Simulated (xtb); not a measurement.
# One shape, several levels: doublet C2H4O2Si+

We compute a comparison of 3 runs (GFN2-xTB, GFN0-xTB, GFN1-xTB) of doublet C2H4O2Si+. 

The results are computed with xtb 6.7.1.

10 further runs of the same task are left out: 10 set aside as unsound or not needed.

**1. The molecule**

The species is C2H4O2Si+ (9 atoms), meant as a doublet with charge +1. As SMILES of the parent species, `O[SiH]1C=CO1`. The coordinates come from a GFN2-xTB relaxation. This is one conformer, not always the lowest. That shape belongs to the parent species and isn't relaxed for this state.

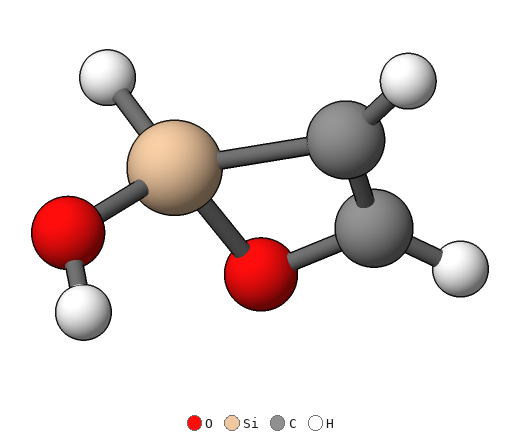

Viewed from a chosen angle; oxygen red, silicon light orange, carbon grey, hydrogen white.

**2. Energy and gradient at GFN2-xTB (run 1)**

Contents of coord:

```
$coord
     -0.460223900391      3.159017368014      2.529190547938  o
      0.498490854415      1.618720501093      0.076836264227  si
      1.347488110426     -1.851024533593      0.031123789273  c
     -0.714354269631     -2.145500555594     -1.386189701458  c
     -1.884623864089      0.179127139353     -1.566545162792  o
     -1.819957436105      2.546632720068      3.546278942734  h
      1.876932678762      3.418835812889     -1.435719423184  h
      2.759642648836     -3.211929699504      0.532902767144  h
     -1.603394822222     -3.713878752727     -2.327878023882  h
$end
```

On the command line:

```
$ xtb coord --json --chrg 1 --uhf 1 --grad > out.txt 2> xtb.err
```

Log:

```text
* xtb version 6.7.1
[...]
          :  # basis functions                  30          :
[...]
          :  # electrons                        27          :
[...]
          :  Hamiltonian                  GFN2-xTB          :
[...]
          :  net charge                          1          :
          :  unpaired electrons                  1          :
[...]
   *** convergence criteria satisfied after 18 iterations ***
[...]
         ::                     SUMMARY                     ::
         :::::::::::::::::::::::::::::::::::::::::::::::::::::
         :: total energy             -15.684691930882 Eh    ::
         :: gradient norm              0.095031680391 Eh/a0 ::
         :: HOMO-LUMO gap              4.457522494807 eV    ::
         ::.................................................::
         :: SCC energy               -15.843667293034 Eh    ::
         :: -> isotropic ES            0.146540890743 Eh    ::
         :: -> anisotropic ES         -0.005619898730 Eh    ::
         :: -> anisotropic XC          0.004452098665 Eh    ::
         :: -> dispersion             -0.004004925852 Eh    ::
         :: repulsion energy           0.158975362153 Eh    ::
         :: add. restraining           0.000000000000 Eh    ::
         :: total charge               1.000000000000 e     ::
         :::::::::::::::::::::::::::::::::::::::::::::::::::::
[...]
        14        1.2176           -0.6424615             -17.4823 (HOMO)
        15                         -0.4786505             -13.0247 (LUMO)
[...]
     #   Z          covCN         q      C6AA      α(0)
     1   8 o        1.576    -0.347    19.898     6.019
     2  14 si       4.010     0.680    92.449    18.386
     3   6 c        2.802    -0.067    29.663     8.922
     4   6 c        3.429     0.143    20.853     6.967
     5   8 o        1.637    -0.245    18.088     5.741
     6   1 h        0.810     0.390     0.503     1.114
     7   1 h        0.923     0.119     1.624     1.993
     8   1 h        0.926     0.165     1.297     1.781
     9   1 h        0.926     0.164     1.302     1.784
[...]
molecular dipole:
                 x           y           z       tot (Debye)
 q only:        0.472       0.038       0.276
   full:        0.291      -0.463       0.112       1.419
molecular quadrupole (traceless):
[...]
          | TOTAL ENERGY              -15.684691930882 Eh   |
          | GRADIENT NORM               0.095031680391 Eh/α |
          | HOMO-LUMO GAP               4.457522494807 eV   |
           -------------------------------------------------
[...]
```

Standard error:

```text
normal termination of xtb
```

Run time: 0.03 s. Hardware: 1 thread of Intel Xeon 6975P-C (Granite Rapids), shared host.

**3. Energy and forces at GFN0-xTB (run 2)**

Contents of start.xyz:

```xyz
9
start
O     -0.24354000     1.67168000     1.33839000
Si     0.26379000     0.85659000     0.04066000
C      0.71306000    -0.97952000     0.01647000
C     -0.37802000    -1.13535000    -0.73354000
O     -0.99730000     0.09479000    -0.82898000
H     -0.96308000     1.34762000     1.87661000
H      0.99323000     1.80917000    -0.75975000
H      1.46034000    -1.69968000     0.28200000
H     -0.84848000    -1.96530000    -1.23186000
```

On the command line:

```
$ xtb start.xyz --grad --gfn 0 --json -c 1 --uhf 1 | tee out.txt
```

Log:

```text
* xtb version 6.7.1
[...]
          :  # basis functions                  34          :
[...]
          :  # electrons                        27          :
[...]
 Zeroth order Hamiltonian       ...        0 min,  0.000 sec ( 12.787%)
[...]
         ::                     SUMMARY                     ::
         :::::::::::::::::::::::::::::::::::::::::::::::::::::
         :: total energy             -12.946146520002 Eh    ::
         :: gradient norm              0.080661843508 Eh/a0 ::
         :: HOMO-LUMO gap              4.081906853921 eV    ::
         ::.................................................::
         :: H0 energy                -14.386384162913 Eh    ::
         :: repulsion energy           0.166860559050 Eh    ::
         :: electrostat energy         1.287398709860 Eh    ::
         :: -> Gsolv                   0.000000000000 Eh    ::
         ::    -> Gsasa                0.000000000000 Eh    ::
         ::    -> Gshift               0.000000000000 Eh    ::
         :: dispersion energy         -0.001820869589 Eh    ::
         :: short-range corr.         -0.012200756410 Eh    ::
         :: add. restraining           0.000000000000 Eh    ::
         :: total charge               1.000000000000 e     ::
         :::::::::::::::::::::::::::::::::::::::::::::::::::::
[...]
        14        1.0000           -0.4064946             -11.0613 (HOMO)
        15                         -0.2564872              -6.9794 (LUMO)
[...]
     #   Z          covCN         q      C6AA      α(0)
     1   8 O        1.576    -0.507    22.920     6.472
     2  14 Si       4.010     0.732   129.369    20.993
     3   6 C        2.802    -0.321    39.069    10.207
     4   6 C        3.429     0.285    20.277     6.893
     5   8 O        1.637    -0.277    18.477     5.814
     6   1 H        0.810     0.460     0.387     0.977
     7   1 H        0.923     0.109     1.702     2.040
     8   1 H        0.926     0.320     0.653     1.264
     9   1 H        0.926     0.199     1.103     1.642
[...]
          | TOTAL ENERGY              -12.946146520002 Eh   |
          | GRADIENT NORM               0.080661843508 Eh/α |
          | HOMO-LUMO GAP               4.081906853921 eV   |
           -------------------------------------------------
[...]
```

Standard error:

```text
normal termination of xtb
```

It took 0.03 s on 1 thread of Intel Xeon 6975P-C (Granite Rapids), shared host.

**4. Energy and forces at GFN1-xTB (run 3)**

Contents of xtb.inp:

```
$chrg 1
$spin 1
$end
```

Contents of struc.xyz:

```xyz
9

O     -0.24354     1.67168     1.33839
Si     0.26379     0.85659     0.04066
C      0.71306    -0.97952     0.01647
C     -0.37802    -1.13535    -0.73354
O     -0.99730     0.09479    -0.82898
H     -0.96308     1.34762     1.87661
H      0.99323     1.80917    -0.75975
H      1.46034    -1.69968     0.28200
H     -0.84848    -1.96530    -1.23186
```

On the command line:

```
$ xtb struc.xyz --input xtb.inp --grad --gfn 1 > xtb.out 2> xtb.err
```

Log:

```text
* xtb version 6.7.1
[...]
          :  # basis functions                  34          :
[...]
          :  # electrons                        27          :
[...]
          :  Hamiltonian                  GFN1-xTB          :
[...]
          :  net charge                          1          :
          :  unpaired electrons                  1          :
[...]
   *** convergence criteria satisfied after 16 iterations ***
[...]
         ::                     SUMMARY                     ::
         :::::::::::::::::::::::::::::::::::::::::::::::::::::
         :: total energy             -17.175112851879 Eh    ::
         :: gradient norm              0.088367852572 Eh/a0 ::
         :: HOMO-LUMO gap              4.683428653122 eV    ::
         ::.................................................::
         :: SCC energy               -17.337202710769 Eh    ::
         :: -> electrostatic           0.152108035246 Eh    ::
         :: repulsion energy           0.164756759319 Eh    ::
         :: dispersion energy         -0.002666900429 Eh    ::
         :: halogen bond corr.         0.000000000000 Eh    ::
         :: add. restraining           0.000000000000 Eh    ::
         :: total charge               1.000000000000 e     ::
         :::::::::::::::::::::::::::::::::::::::::::::::::::::
[...]
        14        1.2022           -0.6569338             -17.8761 (HOMO)
        15                         -0.4848210             -13.1926 (LUMO)
[...]
     #   Z sym  total        # sym  WBO       # sym  WBO       # sym  WBO
 ---------------------------------------------------------------------------
     1   8 O    2.361 --     2 Si   1.517     6 H    0.773
     2  14 Si   4.325 --     1 O    1.517     5 O    1.020     7 H    0.803
                             3 C    0.787     4 C    0.140
     3   6 C    3.471 --     4 C    1.571     8 H    0.954     2 Si   0.787
     4   6 C    3.764 --     3 C    1.571     5 O    1.095     9 H    0.931
                             2 Si   0.140
     5   8 O    2.272 --     4 C    1.095     2 Si   1.020
     6   1 H    0.817 --     1 O    0.773
     7   1 H    0.905 --     2 Si   0.803
     8   1 H    0.977 --     3 C    0.954
     9   1 H    0.974 --     4 C    0.931
 ---------------------------------------------------------------------------
[...]
          | TOTAL ENERGY              -17.175112851879 Eh   |
          | GRADIENT NORM               0.088367852572 Eh/α |
          | HOMO-LUMO GAP               4.683428653122 eV   |
           -------------------------------------------------
[...]
```

Standard error:

```text
normal termination of xtb
```

Run time: 0.03 s. Hardware: 1 thread of Intel Xeon 6975P-C (Granite Rapids), shared host.

**5. Overview of the runs**

```
run     level  energy (Eh)  HOMO energy (eV)  LUMO energy (eV)  dispersion energy (kJ/mol)  wall time
  1  GFN2-xTB   -15.684692            -17.48            -13.02                      -10.51     0.03 s
  2  GFN0-xTB   -12.946147            -11.06             -6.98                       -4.78     0.03 s
  3  GFN1-xTB   -17.175113            -17.88            -13.19                       -7.00     0.03 s
```

**6. Summary of results**

```
                          quantity         value
               run 3: total energy  -17.17511 Eh
run 3: HOMO energy (partly filled)     -17.88 eV
                run 3: LUMO energy     -13.19 eV
          run 3: dispersion energy  -7.00 kJ/mol
   run 3: largest force on an atom    2.542 eV/Å
```

**Reading.** Force-field and semi-empirical energies have zeros of their own, so their totals don't compare. All runs together took 0.09 s, the longest 0.03 s.
